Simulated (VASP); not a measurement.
# VASP on CsNi: levels and jobs varied, part 2 of 4

Aim: see what CsNi gives as the level of theory, the job and the settings change. The cell is generated by rule, not measured, and may not be a known phase. Left out of this account: 1 further run (self-consistent run: it ended without a result to show).

VASP 6.6.1, plane waves and PAW; the level of theory is named at each step.

So far, pressure (GPa): step 2 (rough relaxation of the start cell) -0.200.

**3. Reference run**

Level of this step: PBE, spin-polarised from a ferromagnetic start (one magnetic atom a cell); plane waves and PAW (Cs_sv, Ni); invented cell (VASP).

A single point gives energy, forces and stress at these settings.

INCAR

```
SYSTEM = CsNi
PREC = Accurate
ENCUT = 400
EDIFF = 1E-06
NELM = 100
ISMEAR = -1
SIGMA = 0.05
LREAL = .FALSE.
ALGO = Normal
GGA = PE
NBANDS = 16
ISPIN = 2
MAGMOM = 0 1
LMAXMIX = 4
LORBIT = 11
LWAVE = .FALSE.
LCHARG = .FALSE.
ISIF = 2
```

POSCAR

```
CsNi
1.0
    3.4805618528      0.0000000000      0.0000000000
   -1.7402809264      3.0142549857      0.0000000000
    0.0000000000      0.0000000000      5.7707565198
Cs Ni
1 1
Direct
    0.0000000000      0.0000000000      0.5000000000
    0.0000000000      0.0000000000      0.0000000000
```

KPOINTS

```
Automatic mesh
0
Gamma
7 7 4
0 0 0
```

The projector-augmented-wave data sets are Cs_sv and Ni (PBE family, release 64).

Launch:

```
mpirun -np 1 vasp_std
```

The program printed:

```text
[... set-up lines as in an earlier step ...]
 entering main loop
       N       E                     dE             d eps       ncg     rms          rms(c)
DAV:   1     0.102676336262E+03    0.10268E+03   -0.69784E+03  1552   0.902E+02
DAV:   2     0.319545881829E+01   -0.99481E+02   -0.92299E+02  1864   0.201E+02
DAV:   3    -0.370310016047E+01   -0.68986E+01   -0.68362E+01  1984   0.596E+01
DAV:   4    -0.381732341794E+01   -0.11422E+00   -0.11419E+00  1840   0.809E+00
DAV:   5    -0.381982439069E+01   -0.25010E-02   -0.25009E-02  2024   0.121E+00    0.455E+00
DAV:   6    -0.438881465600E+01   -0.56899E+00   -0.47832E+00  1552   0.259E+01    0.981E+00
DAV:   7    -0.354013437081E+01    0.84868E+00   -0.25264E+00  1816   0.174E+01    0.932E-01
DAV:   8    -0.350684479885E+01    0.33290E-01   -0.12898E-01  2000   0.220E+00    0.109E+00
DAV:   9    -0.349131408673E+01    0.15531E-01   -0.63943E-02  2016   0.261E+00    0.346E-01
DAV:  10    -0.349168144383E+01   -0.36736E-03   -0.27526E-03  2096   0.395E-01    0.201E-01
DAV:  11    -0.349156902192E+01    0.11242E-03   -0.42148E-04  2168   0.251E-01    0.113E-01
DAV:  12    -0.349171845725E+01   -0.14944E-03   -0.88617E-04  2120   0.219E-01    0.122E-01
DAV:  13    -0.349165968788E+01    0.58769E-04   -0.21743E-04  2024   0.169E-01    0.254E-02
DAV:  14    -0.349166651768E+01   -0.68298E-05   -0.19348E-05  2040   0.443E-02    0.151E-02
DAV:  15    -0.349166966778E+01   -0.31501E-05   -0.35969E-06  1832   0.168E-02    0.746E-03
DAV:  16    -0.349166922591E+01    0.44187E-06   -0.66809E-07  1304   0.895E-03
   1 F= -.34916692E+01 E0= -.34810088E+01  d E =-.213209E-01  mag=     0.5192
```

It took 16 s on 1 MPI rank of Intel Xeon Platinum 8488C (Sapphire Rapids), shared host; peak memory 0.18 GiB.

From OUTCAR (step 3):

```text
  LATTYP: Found a hexagonal cell.
 ALAT       =     3.4805618528
 C/A-ratio  =     1.6579956811

The static configuration has the point symmetry D_6h.

 Found     24 irreducible k-points:

   k-points           NKPTS =     24   k-points in BZ     NKDIM =     24   number of bands    NBANDS=     16

   dimension x,y,z NGX =    24 NGY =   24 NGZ =   40
   dimension x,y,z NGXF=    48 NGYF=   48 NGZF=   80

   ENCUT  =  400.0 eV  29.40 Ry    5.42 a.u.   5.68  5.68  9.41*2*pi/ulx,y,z

   NELECT =      19.0000    total number of electrons

 E-fermi :   3.6667

 spin component 1
 k-point     1 :       0.0000    0.0000    0.0000
  band No.  band energies     occupation
    ...
      6       2.2488      1.00000
      7       2.6839      1.00000
      8       2.6839      1.00000
      9       2.8942      1.00000
     10       2.8942      1.00000
     11       4.8048      0.00000
     12       7.6258      0.00000
     13       7.7047      0.00000
     14       7.7047      0.00000
     15      11.9041      0.00000
    ...

 k-point     2 :       0.1429   -0.0000    0.0000
  band No.  band energies     occupation
    ...
      6       2.3042      1.00000
      7       2.6461      1.00000
      8       2.7491      1.00000
      9       2.7695      1.00000
     10       2.8759      1.00000
     11       5.5813      0.00000
     12       7.0425      0.00000
     13       7.3433      0.00000
     14       8.4982      0.00000
     15      10.9182      0.00000
    ...

 k-point     3 :       0.2857    0.0000    0.0000
  band No.  band energies     occupation
    ...
      6       2.3612      1.00000
      7       2.4495      1.00000
      8       2.6985      1.00000
      9       2.8344      1.00000
     10       2.8999      1.00000
     11       4.8645      0.00000
     12       6.4083      0.00000
     13       8.3358      0.00000
     14      10.3916      0.00000
     15      10.5366      0.00000
    ...

 k-point     4 :       0.4286   -0.0000    0.0000
  band No.  band energies     occupation
    ...
      5       2.0415      1.00000
      6       2.1267      1.00000
      7       2.3401      1.00000
      8       2.8009      1.00000
      9       3.0274      1.00000
     10       3.6908      0.38198
     11       4.2401      0.00001
     12       5.6514      0.00000
     13       6.0728      0.00000
     14      10.2516      0.00000
    ...

  Total        0.0000078      0.0000078     -0.6415183     -0.0000000      0.0000000      0.0000000
  in kB        0.0002057      0.0002057    -16.9768673     -0.0000000      0.0000000      0.0000000
  external PRESSURE =      -5.6588187 kB  Pullay stress =       0.0000000 kB

  energy-cutoff  :      400.00
  volume of cell :       60.54
      direct lattice vectors                 reciprocal lattice vectors
     3.480561853  0.000000000  0.000000000     0.287309935  0.165878468  0.000000000
    -1.740280926  3.014254986  0.000000000     0.000000000  0.331756937  0.000000000
     0.000000000  0.000000000  5.770756520     0.000000000  0.000000000  0.173287505

 POSITION                                       TOTAL-FORCE (eV/Angst)
 -----------------------------------------------------------------------------------
      0.00000      0.00000      2.88538         0.000000      0.000000      0.000000
      0.00000      0.00000      0.00000         0.000000      0.000000      0.000000
 -----------------------------------------------------------------------------------
    total drift:                                0.000000     -0.000000      0.000000

  FREE ENERGIE OF THE ION-ELECTRON SYSTEM (eV)
  ---------------------------------------------------
  free  energy   TOTEN  =        -3.4916692259 eV

  energy  without entropy=       -3.4703482890  energy(sigma->0) =       -3.48100876

 total charge
# of ion       s       p       d       tot
------------------------------------------
    1        1.843   4.632   0.170   6.645
    2        0.369   0.112   8.403   8.885
--------------------------------------------------
tot          2.212   4.744   8.574  15.530

 magnetization (x)
# of ion       s       p       d       tot
------------------------------------------
    1        0.000   0.009  -0.010  -0.001
    2        0.012   0.001   0.530   0.542
--------------------------------------------------
tot          0.012   0.010   0.519   0.541

[... 1 part as in an earlier step ...]

[... 11 further parts left out ...]
```

This step gave:

- SCF cycles: 16
- irreducible k-points: 24
- free energy (TOTEN): -3.492 eV
- energy at zero smearing: -3.481 eV
- Fermi energy: 3.667 eV
- pressure: -0.5659 GPa
- moment of the cell, from the last line of the log: 0.5192 μB

Spin moment in the PAW sphere by atom:

| atom | spin moment in the PAW sphere (μB) |
| --- | --- |
| Cs1 | -0.001 |
| Ni2 | 0.542 |

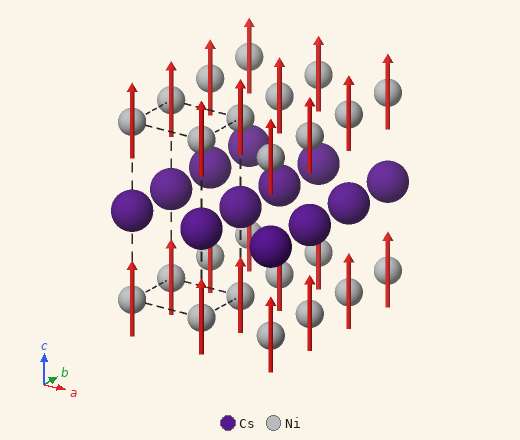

Spin moment in the PAW sphere as arrows, the longest 0.542 μB. Up and down stand for the sign. Arrows give size and sign along the axis of quantisation, drawn up and down the page. 2×3×1 cells are drawn. Some periodic images of atoms are drawn too.

At these settings, which differ from those of the relaxation, the cell is under a tension of 0.6 GPa.

**4. Total energy, forces and stress (PW91 + D4, through ASE), changed input**

This step: PW91 with D4, spin-polarised from a ferromagnetic start (one magnetic atom a cell); plane waves and PAW (Cs_sv_GW, Ni_sv_GW); invented cell (VASP 6.6.1).

This run is made with a changed input; what comes of it follows.

run.py

```python
import numpy as np
from ase.calculators.vasp import Vasp
from ase.io import read
from ase.dft.bandgap import bandgap

atoms = read('CsNi.cif')

calc = Vasp(
    pp='PBE',
    prec='Accurate',
    encut=510,
    ediff=1e-06,
    nelm=79,
    ismear=1,
    sigma=0.1,
    lreal=False,
    algo='Normal',
    gga='91',
    ivdw=13,
    vdw_s6=1.0,
    vdw_s8=0.77283111,
    vdw_a1=0.39581542,
    vdw_a2=4.93405761,
    nbands=20,
    ispin=2,
    lmaxmix=4,
    lorbit=11,
    lwave=False,
    lcharg=False,
    isif=2,
    pp_version='64',
    setups={'Cs': '_sv_GW', 'Ni': '_sv_GW'},
    kpts=(1, 1, 1),
    gamma=True,
    txt='vasp.out',
    magmom=[0.0, 1.0],
)
atoms.calc = calc

print("energy (eV):", round(atoms.get_potential_energy(), 6))
print("Fermi level (eV):", round(calc.get_fermi_level(), 4))
print("forces (eV/A):")
print(np.round(atoms.get_forces(), 4))
print("stress (GPa, Voigt, tension positive):", np.round(atoms.get_stress() * 160.21766, 3))
print("magnetic moment (muB):", round(atoms.get_magnetic_moment(), 3))
gap, p1, p2 = bandgap(calc, direct=False)
print("gap on the mesh (eV):", round(gap, 4))
```

CsNi.cif

```cif
data_CsNi
_cell_length_a 3.48056185
_cell_length_b 3.48056185
_cell_length_c 5.77075652
_cell_angle_alpha 90.00000000
_cell_angle_beta 90.00000000
_cell_angle_gamma 119.99999999
_space_group_name_H-M_alt 'P1'
_space_group_name_Hall 'P 1'
_space_group_IT_number 1
loop_
_space_group_symop_operation_xyz
'x,y,z'
loop_
_atom_site_label
_atom_site_type_symbol
_atom_site_symmetry_multiplicity
_atom_site_Wyckoff_symbol
_atom_site_fract_x
_atom_site_fract_y
_atom_site_fract_z
_atom_site_occupancy
Cs1 Cs 1 a 0.0000000000 0.0000000000 0.5000000000 1
Ni1 Ni 1 a 0.0000000000 0.0000000000 0.0000000000 1
```

Potentials, in the order of the species: Cs_sv_GW and Ni_sv_GW (PBE family, release 64).

Launch:

```
export ASE_VASP_COMMAND="mpirun -np 1 vasp_std"
python run.py
```

The program printed:

```text
energy (eV): -5.602583
Fermi level (eV): 4.4
forces (eV/A):
[[-0.  0.  0.]
 [ 0.  0.  0.]]
stress (GPa, Voigt, tension positive): [-31.426 -31.426  10.577  -0.      0.     -0.   ]
magnetic moment (muB): 1.0
gap on the mesh (eV): 1.3648
```

The job ended after 35 s (1 MPI rank; peak memory 0.22 GiB).

The INCAR that ASE wrote:

```
ENCUT = 510.000000
SIGMA = 0.100000
VDW_S6 = 1.000000
VDW_S8 = 0.772831
VDW_A1 = 0.395815
VDW_A2 = 4.934058
EDIFF = 1.00e-06
ALGO = Normal
GGA = 91
PREC = Accurate
ISIF = 2
ISMEAR = 1
ISPIN = 2
LMAXMIX = 4
LORBIT = 11
NBANDS = 20
NELM = 79
IVDW = 13
MAGMOM = 1*0.0000 1*1.0000
LCHARG = .FALSE.
LWAVE = .FALSE.
LREAL = .FALSE.
```

The KPOINTS that ASE wrote:

```
KPOINTS created by Atomic Simulation Environment
0
Gamma
1 1 1
0 0 0
```

vasp.out:

```text
[banner, memory and clock lines left out]
running    1 mpi-ranks, on    1 nodes
 distrk:  each k-point on    1 cores,    1 groups
 distr:  one band on    1 cores,    1 groups

 POSCAR found type information on POSCAR CsNi
 POSCAR found :  2 types and       2 ions
|                                                                             |
|               ----> ADVICE to this user running VASP <----                  |
|                                                                             |
|     You enforced a specific xc type in the INCAR file but a different       |
|     [... a line on the potential file left out ...]
|     I HOPE YOU KNOW WHAT YOU ARE DOING!                                     |
|                                                                             |

 LDA part: xc-table for (Slater(with rela. corr.)+CA(PZ))
 , standard interpolation
 POSCAR, INCAR and KPOINTS ok, starting setup
 FFT: planning ... GRIDC
 FFT: planning ... GRID_SOFT
 FFT: planning ... GRID
 WAVECAR not read
 entering main loop
       N       E                     dE             d eps       ncg     rms          rms(c)
DAV:   1     0.285579320320E+03    0.28558E+03   -0.13701E+04   128   0.236E+03
DAV:   2     0.193465894785E+02   -0.26623E+03   -0.26258E+03   144   0.810E+02
DAV:   3    -0.604025960069E+01   -0.25387E+02   -0.25000E+02   112   0.207E+02
DAV:   4    -0.741821504187E+01   -0.13780E+01   -0.13591E+01   128   0.498E+01
DAV:   5    -0.770104463456E+01   -0.28283E+00   -0.28270E+00   140   0.223E+01    0.145E+02
DAV:   6    -0.230540184746E+02   -0.15353E+02   -0.28143E+02   112   0.540E+02    0.710E+01
DAV:   7    -0.594537221223E+01    0.17109E+02   -0.20099E+02   128   0.390E+02    0.326E+01
DAV:   8    -0.580847084981E+01    0.13690E+00   -0.13062E+01   120   0.127E+02    0.254E+01
DAV:   9    -0.556919102945E+01    0.23928E+00   -0.28256E-01   144   0.193E+01    0.210E+01
DAV:  10    -0.561911356435E+01   -0.49923E-01   -0.15916E+00   112   0.799E+00    0.161E+01
DAV:  11    -0.557104334168E+01    0.48070E-01   -0.39329E-02   136   0.910E+00    0.167E+01
DAV:  12    -0.581039286641E+01   -0.23935E+00   -0.19245E-01   112   0.220E+01    0.180E+01
DAV:  13    -0.565463281070E+01    0.15576E+00   -0.62721E+00   120   0.615E+01    0.104E+01
DAV:  14    -0.532678547132E+01    0.32785E+00   -0.17288E+00   112   0.449E+01    0.481E+00
DAV:  15    -0.573516476349E+01   -0.40838E+00   -0.58650E+00   128   0.473E+01    0.104E+01
DAV:  16    -0.552670338918E+01    0.20846E+00   -0.75572E-02   128   0.106E+01    0.882E+00
DAV:  17    -0.528418364715E+01    0.24252E+00   -0.42665E-01   104   0.311E+01    0.316E+00
DAV:  18    -0.530868573048E+01   -0.24502E-01   -0.87266E-02   144   0.727E+00    0.232E+00
DAV:  19    -0.530677667701E+01    0.19091E-02   -0.18491E-01   100   0.564E+00    0.213E+00
DAV:  20    -0.530626716609E+01    0.50951E-03   -0.14535E-01   128   0.527E+00    0.193E+00
DAV:  21    -0.530587354878E+01    0.39362E-03   -0.12360E-01   104   0.474E+00    0.174E+00
DAV:  22    -0.530213077733E+01    0.37428E-02   -0.31003E-03   120   0.281E+00    0.321E-01
DAV:  23    -0.530337133387E+01   -0.12406E-02   -0.22621E-04   100   0.419E-01    0.363E-02
DAV:  24    -0.530340155322E+01   -0.30219E-04   -0.34039E-05   152   0.254E-01    0.165E-01
DAV:  25    -0.530335099554E+01    0.50558E-04   -0.17940E-05    96   0.193E-01    0.285E-02
DAV:  26    -0.530337032639E+01   -0.19331E-04   -0.17242E-06    88   0.304E-02    0.166E-02
DAV:  27    -0.530337287265E+01   -0.25463E-05   -0.26879E-07    60   0.253E-02    0.297E-02
DAV:  28    -0.530337185294E+01    0.10197E-05   -0.13316E-07    64   0.258E-02    0.145E-02
DAV:  29    -0.530337251712E+01   -0.66417E-06   -0.27342E-07    60   0.257E-02
   1 F= -.56163029E+01 E0= -.56025827E+01  d E =-.411606E-01  mag=     1.0000
```

OUTCAR, selected parts (step 4):

```text
  LATTYP: Found a hexagonal cell.
 ALAT       =     3.4805618500
 C/A-ratio  =     1.6579956825

The static configuration has the point symmetry D_6h.

 Found      1 irreducible k-points:

   k-points           NKPTS =      1   k-points in BZ     NKDIM =      1   number of bands    NBANDS=     20

   dimension x,y,z NGX =    28 NGY =   28 NGZ =   48
   dimension x,y,z NGXF=    56 NGYF=   56 NGZF=   96

   ENCUT  =  510.0 eV  37.48 Ry    6.12 a.u.   6.41  6.41 10.63*2*pi/ulx,y,z

   NELECT =      27.0000    total number of electrons

 E-fermi :   4.4000

 spin component 1
 k-point     1 :       0.0000    0.0000    0.0000
  band No.  band energies     occupation
    ...
     11       3.3757      1.00000
     12       3.3757      1.00000
     13       3.4110      1.00000
     14       3.4110      1.00000
     15       5.7362     -0.00000
     16       8.5125      0.00000
     17       8.5125      0.00000
     18       8.5596      0.00000
     19      11.1743      0.00000
     20      12.6796      0.00000
    ...

 spin component 2
 k-point     1 :       0.0000    0.0000    0.0000
  band No.  band energies     occupation
    ...
     10       3.6077      1.00000
     11       4.3661      0.76903
     12       4.3661      0.76902
     13       4.3714      0.73098
     14       4.3714      0.73097
     15       5.7587     -0.00000
     16       8.5013      0.00000
     17       8.5013      0.00000
     18       8.5815      0.00000
     19      11.1362      0.00000
    ...

  DFT-D4 for vdW energy calculation

  Edisp (eV):   -0.31293

  Total      11.87517    11.87517    -3.99693     0.00000     0.00000    -0.00000
  in kB     314.25944   314.25944  -105.77302     0.00000     0.00000    -0.00000
  external pressure =      174.25 kB  Pullay stress =        0.00 kB

  energy-cutoff  :      510.00
  volume of cell :       60.54
      direct lattice vectors                 reciprocal lattice vectors
     3.480561850  0.000000000  0.000000000     0.287309935  0.165878468  0.000000000
    -1.740280924  3.014254982  0.000000000     0.000000000  0.331756937  0.000000000
     0.000000000  0.000000000  5.770756520     0.000000000  0.000000000  0.173287505

 POSITION                                       TOTAL-FORCE (eV/Angst)
 -----------------------------------------------------------------------------------
      0.00000      0.00000      2.88538        -0.000000      0.000000      0.000000
      0.00000      0.00000      0.00000         0.000000      0.000000      0.000000
 -----------------------------------------------------------------------------------
    total drift:                               -0.000000     -0.000000     -0.000000

  FREE ENERGIE OF THE ION-ELECTRON SYSTEM (eV)
  ---------------------------------------------------
  free  energy   TOTEN  =        -5.6163029010 eV

  energy  without entropy=       -5.5751422967  energy(sigma->0) =       -5.60258270

 total charge
# of ion       s       p       d       f       tot
--------------------------------------------------
    1        2.141   5.556   0.239   0.004   7.941
    2        2.296   6.018   7.867   0.000  16.182
--------------------------------------------------
tot          4.437  11.574   8.107   0.004  24.123

 magnetization (x)
# of ion       s       p       d       f       tot
--------------------------------------------------
    1       -0.004   0.000  -0.026   0.000  -0.030
    2        0.006   0.000   0.987  -0.000   0.993
--------------------------------------------------
tot          0.002   0.000   0.961   0.000   0.963

[... 2 parts as in an earlier step ...]

[... 2 further parts left out ...]
```

The run converged, but on settings that are not sound, so its numbers are not to be trusted.

The fault in the input: one k point for a small cell (k-mesh = [1, 1, 1]). A small cell needs a mesh; Γ alone serves large cells only.

[end of part 2 of 4]

[Lines on the potential files, build, host, timing and source positions are cut from VASP's logs without a mark.]

[Logs are printed without paths, hosts, clocks, repeated set-up lines and the standing remarks that a program may print on its own settings, such as how far it seeks lower states.]

[Hosts, paths, dates, database ids (printed as entryN), source tags and the programs' standing remarks are cut or masked in the printed files.]

[A measured line is paired with the nearest computed mode of its activity, which favours agreement.]

[In band tables of VASP the shares of atoms and orbitals are scaled to a sum of 1 inside the atoms' spheres.]
